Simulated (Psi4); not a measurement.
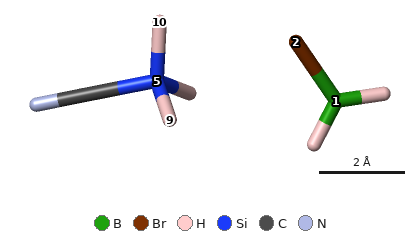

The input geometry (stick view, seen at a tilt; atoms are numbered from 1 in the order of the input). Bond lengths as drawn: B–Br 1.84 Å, B–H 1.17 Å, C–N 1.15 Å, C–Si 1.87 Å and H–Si 1.46 Å.

## Interaction calculation of CH5BBrNSi (part 1 of 2)

CH5BBrNSi, computed with B2PLYP/6-31G*, RKS, dispersion D3(BJ) (Psi4 1.11).

The geometry comes from this level: GFN2-xTB.

## Input (ch5bbrnsi.py)
```python
import psi4

psi4.set_memory(1600000000)
psi4.set_num_threads(1)
psi4.core.set_output_file('output.dat', False)

geom = psi4.geometry("""
0 1
B     -2.846940    -1.014700    -0.989740
Br    -1.961270    -1.600030     0.516520
H     -3.665790    -1.698680    -1.467290
H     -2.574860     0.030820    -1.437590
--
0 1
Si     0.970450     0.302340     0.491590
C      2.632500     1.152610     0.429750
N      3.650100     1.677660     0.390830
H      0.729300    -0.149240    -0.880700
H      0.018910     1.333400     0.903770
H      1.087330    -0.793980     1.443540
units angstrom
symmetry c1
no_reorient
no_com
""")

psi4.set_options(dict(reference='rks', freeze_core='true', df_basis_scf='def2-universal-jkfit'))

e, wfn = psi4.energy('b2plyp-d3bj2b/6-31G*', bsse_type='cp', molecule=geom, return_wfn=True)
print('E =', round(e, 9))
```

Run on 1 thread of AMD EPYC (Zen 3), 176 GiB of memory available, shared host.

Command:
```bash
python ch5bbrnsi.py
```

## The program's output
```
Psi4 1.11 release

   => Loading Basis Set <=

    Name: 6-31G*
    Role: ORBITAL
    Keyword: BASIS

   => B2PLYP-D3(BJ): Empirical Dispersion <=

        s6 =       0.640000
        s8 =       0.914700
        a1 =       0.306500
        a2 =       5.057000

         ---------------------------------------------------------
                                   SCF
                              RKS Reference
                        1 Threads,   1525 MiB Core
         ---------------------------------------------------------

  ==> Geometry <==

    Molecular point group: c1
    Full point group: C1

    Geometry (in Bohr), charge = 0, multiplicity = 1:

       Center              X                  Y                   Z               Mass
    ------------   -----------------  -----------------  -----------------  -----------------
      Gh(B)          -5.379936895611    -1.917505099502    -1.870337535411    11.009305360000
      Gh(BR)         -3.706263158077    -3.023618492516     0.976081338322    78.918337600000
      Gh(H)          -6.927339133442    -3.210039974793    -2.772776246623     1.007825032230
      Gh(H)          -4.865780211396     0.058241359187    -2.716651380697     1.007825032230
         SI           1.833884718451     0.571339796771     0.928970466014    27.976926534650
         C            4.974704025268     2.178117229464     0.812109802416    12.000000000000
         N            6.897689330534     3.170317931636     0.738561661613    14.003074004430
         H            1.378177263296    -0.282022726963    -1.664281798691     1.007825032230
         H            0.035734721032     2.519760815685     1.707877780405     1.007825032230
         H            2.054755907994    -1.500404749091     2.727895251143     1.007825032230

  Running in c1 symmetry.

  Rotational constants: A =      0.22143  B =      0.01745  C =      0.01630 [cm^-1]
  Rotational constants: A =   6638.23211  B =    523.10741  C =    488.51409 [MHz]
  Nuclear repulsion =   82.850234781816710

  Charge       = 0
  Multiplicity = 1
  Electrons    = 30
  Nalpha       = 15
  Nbeta        = 15

  ==> Algorithm <==

  SCF Algorithm Type is DF.
  DIIS enabled.
  MOM disabled.
  Fractional occupation disabled.
  Guess Type is SAD.
  Energy threshold   = 1.00e-06
  Density threshold  = 1.00e-06
  Integral threshold = 1.00e-12

  ==> Primary Basis <==

  Basis Set: 6-31G*
    Blend: 6-31G*
    Number of shells: 48
    Number of basis functions: 109
    Number of Cartesian functions: 109
    Spherical Harmonics?: false
    Max angular momentum: 2

  ==> DFT Potential <==

   => LibXC <=

    Version 7.1.2

   => Composite Functional: B2PLYP-D3BJ2B <=

    B2PLYP Double Hybrid Exchange-Correlation Functional

    Deriv               =              1
    GGA                 =           TRUE
    Meta                =          FALSE

    Exchange Hybrid     =           TRUE
    MP2 Hybrid          =           TRUE

   => Exchange Functionals <=

    0.4700     XC_GGA_X_B88

   => Exact (HF) Exchange <=

    0.5300               HF

   => Correlation Functionals <=

    0.7300     XC_GGA_C_LYP

   => MP2 Correlation <=

    0.2700       MP2

   => LibXC Density Thresholds  <==

    XC_GGA_C_LYP:  1.00E-14
    XC_GGA_X_B88:  1.00E-15

   => Molecular Quadrature <=

    Radial Scheme          =       TREUTLER
    Pruning Scheme         =           NONE
    Nuclear Scheme         =       TREUTLER

    Blocking Scheme        =         OCTREE
    BS radius alpha        =              1
    Pruning alpha          =              1
    Radial Points          =             75
    Spherical Points       =            302
    Total Points           =         215440
    Total Blocks           =           1639
    Max Points             =            256
    Max Functions          =             89
    Weights Tolerance      =       1.00E-15

   => Loading Basis Set <=

    Name: DEF2-UNIVERSAL-JKFIT
    Role: JKFIT
    Keyword: DF_BASIS_SCF

  ==> Integral Setup <==

  DFHelper Memory: AOs need 0.077 GiB; user supplied 0.721 GiB.
  SCF_SUBTYPE=INCORE selected. In-core MEM_DF algorithm will be used.
  Using in-core AOs.

  ==> MemDFJK: Density-Fitted J/K Matrices <==

    J tasked:                   Yes
    K tasked:                   Yes
    wK tasked:                   No
    Memory [MiB]:               738
    Algorithm:                 Core
    Schwarz Cutoff:           1E-12
    Mask sparsity (%):      17.6584
    Fitting Condition:        1E-10

   => Auxiliary Basis Set <=

  Basis Set: DEF2-UNIVERSAL-JKFIT
    Blend: DEF2-UNIVERSAL-JKFIT
    Number of shells: 203
    Number of basis functions: 897
    Number of Cartesian functions: 897
    Spherical Harmonics?: false
    Max angular momentum: 5

  Cached 100.0% of DFT collocation blocks in 0.396 [GiB].

  Minimum eigenvalue in the overlap matrix is 7.2167795776E-04.
  Reciprocal condition number of the overlap matrix is 1.2185529526E-04.
    Using symmetric orthogonalization.

  ==> Pre-Iterations <==

  SCF Guess: Superposition of Atomic Densities via on-the-fly atomic UHF (no occupation information).

   -------------------------
    Irrep   Nso     Nmo
   -------------------------
     A        109     109
   -------------------------
    Total     109     109
   -------------------------

  ==> Iterations <==

                           Total Energy        Delta E     RMS |[F,P]|

   @DF-RKS iter SAD:  -382.92920009629051   -3.82929e+02   0.00000e+00
   @DF-RKS iter   1:  -383.69315986572946   -7.63960e-01   3.49268e-03 ADIIS/DIIS
   @DF-RKS iter   2:  -383.66594433522943    2.72155e-02   4.38086e-03 ADIIS/DIIS
   @DF-RKS iter   3:  -383.76587090807641   -9.99266e-02   7.74374e-04 ADIIS/DIIS
   @DF-RKS iter   4:  -383.76944551778115   -3.57461e-03   1.35140e-04 ADIIS/DIIS
   @DF-RKS iter   5:  -383.76955366809966   -1.08150e-04   2.73642e-05 DIIS
   @DF-RKS iter   6:  -383.76955938313330   -5.71503e-06   4.67204e-06 DIIS
   @DF-RKS iter   7:  -383.76955953694704   -1.53814e-07   3.46103e-07 DIIS
  Energy and wave function converged.

  ==> Post-Iterations <==

   Electrons on quadrature grid:
      Ntotal   =   30.0000112049 ; deviation = 1.120e-05

    Orbital Energies [Eh]
    ---------------------

    Doubly Occupied:

       1A    -67.279162     2A    -14.862274     3A    -10.649430
       4A     -5.676994     5A     -3.931716     6A     -3.930253
       7A     -3.930223     8A     -1.038423     9A     -0.696401
      10A     -0.528565    11A     -0.458740    12A     -0.456083
      13A     -0.434985    14A     -0.395483    15A     -0.394572

    Virtual:

      16A      0.041427    17A      0.051592    18A      0.052093
      19A      0.110831    20A      0.147000    21A      0.151500
      22A      0.158312    23A      0.182642    24A      0.214933
      25A      0.223101    26A      0.253810    27A      0.277377
      28A      0.286062    29A      0.319708    30A      0.339861
      31A      0.350505    32A      0.383785    33A      0.467225
      34A      0.487447    35A      0.527299    36A      0.602398
      37A      0.609604    38A      0.616019    39A      0.693596
      40A      0.703060    41A      0.706385    42A      0.766621
      43A      0.768184    44A      0.772235    45A      0.792287
      46A      0.947392    47A      0.948572    48A      0.993525
      49A      1.137344    50A      1.167063    51A      1.233167
      52A      1.236646    53A      1.280156    54A      1.287271
      55A      1.294823    56A      1.333929    57A      1.454348
      58A      1.465558    59A      1.509681    60A      1.569110
      61A      1.587310    62A      1.615887    63A      1.633671
      64A      1.633780    65A      1.704988    66A      1.729497
      67A      1.729696    68A      1.946870    69A      1.967096
      70A      2.075705    71A      2.094390    72A      2.101250
      73A      2.101432    74A      2.273692    75A      2.299316
      76A      2.319119    77A      2.653908    78A      2.718687
      79A      2.748509    80A      2.749197    81A      3.021242
      82A      3.112481    83A      3.222995    84A      3.234631
      85A      3.374318    86A      4.077854    87A      4.334962
      88A      4.839072    89A      6.762062    90A      6.784700
      91A      6.828523    92A      6.866626    93A      6.997525
      94A     11.162064    95A     11.208564    96A     11.314015
      97A     11.442039    98A     16.714972    99A     37.805352
     100A     37.821235   101A     37.860990   102A     37.893725
     103A     38.008636   104A     42.997868   105A    134.795092
     106A    134.897923   107A    135.124476   108A    136.455090
     109A    938.907833

    Final Occupation by Irrep:
              A
    DOCC [    15 ]
    NA   [    15 ]
    NB   [    15 ]

  @DF-RKS Final Energy:  -383.76955953694704

   => Energetics <=

    Nuclear Repulsion Energy =             82.8502347818167095
    One-Electron Energy =                -692.1624491768267262
    Two-Electron Energy =                 241.9309651766332081
    DFT Exchange-Correlation Energy =     -16.3851734255128036
    Empirical Dispersion Energy =          -0.0031368930574769
    VV10 Nonlocal Energy =                  0.0000000000000000
    Total Energy =                       -383.7695595369470425

Computation Completed

Properties will be evaluated at   0.000000,   0.000000,   0.000000 [a0]

Properties computed using the SCF density matrix

 Multipole Moments:

 ------------------------------------------------------------------------------------
     Multipole            Electronic (a.u.)      Nuclear  (a.u.)        Total (a.u.)
 ------------------------------------------------------------------------------------

 L = 1.  Multiply by 2.5417464519 to convert [e a0] to [Debye]
 Dipole X            :       -108.5656840          107.2751034           -1.2905806
 Dipole Y            :        -44.6749743           43.9970194           -0.6779549
 Dipole Z            :        -25.7463471           25.8196682            0.0733211
 Magnitude           :                                                    1.4596565

 ------------------------------------------------------------------------------------

	total time  =          6 seconds =       0.10 minutes

   => Loading Basis Set <=

    Name: (6-31G* AUX)
    Role: RIFIT
    Keyword: DF_BASIS_MP2

	 --------------------------------------------------------
	                          DF-MP2
	      2nd-Order Density-Fitted Moller-Plesset Theory
	              RMP2 Wavefunction,   1 Threads

	 --------------------------------------------------------

   => Auxiliary Basis Set <=

  Basis Set: (6-31G* AUX)
    Blend: CC-PVDZ-RI
    Number of shells: 138
    Number of basis functions: 428
    Number of Cartesian functions: 508
    Spherical Harmonics?: true
    Max angular momentum: 4

	 --------------------------------------------------------
	                 NBF =   109, NAUX =   428
	 --------------------------------------------------------
	   CLASS    FOCC     OCC    AOCC    AVIR     VIR    FVIR
	   PAIRS       7      15       8      94      94       0
	 --------------------------------------------------------

	-----------------------------------------------------------
	 ==================> DF-MP2 Energies <====================
	-----------------------------------------------------------
	 Reference Energy          =    -383.7695595369470425 [Eh]
	 Singles Energy            =      -0.0000000000000000 [Eh]
	 Same-Spin Energy          =      -0.1089490730331726 [Eh]
	 Opposite-Spin Energy      =      -0.3404934631239733 [Eh]
	 Correlation Energy        =      -0.4494425361571459 [Eh]
	 Total Energy              =    -384.2190020731042068 [Eh]
	-----------------------------------------------------------
	 ================> DF-SCS-MP2 Energies <==================
	-----------------------------------------------------------
	 SCS Same-Spin Scale       =       0.3333333333333333 [-]
	 SCS Opposite-Spin Scale   =       1.2000000000000000 [-]
	 SCS Same-Spin Energy      =      -0.0363163576777242 [Eh]
	 SCS Opposite-Spin Energy  =      -0.4085921557487679 [Eh]
	 SCS Correlation Energy    =      -0.4449085134264921 [Eh]
	 SCS Total Energy          =    -384.2144680503735117 [Eh]
	-----------------------------------------------------------

    B2PLYP-D3BJ2B Energy Summary
    ----------------------------
    DFT Reference Energy                  =  -383.7695595369470425
    Scaled MP2 Correlation                =    -0.1213494847624294
    @Final double-hybrid DFT total energy =  -383.8909090217094899

	total time  =          1 seconds =       0.02 minutes

    Psi4 run time: 0:00:06.12

    -----------------------------------------------------------------------
                               Psi4 1.11 release

    h
    h
    h

    -----------------------------------------------------------------------
```

Time and hardware: the Psi4 run behind this (10 atoms in its input) took 22 s of wall time on one thread of AMD EPYC 7R43 (Zen 3). The machine was shared with other jobs, which can slow a run.
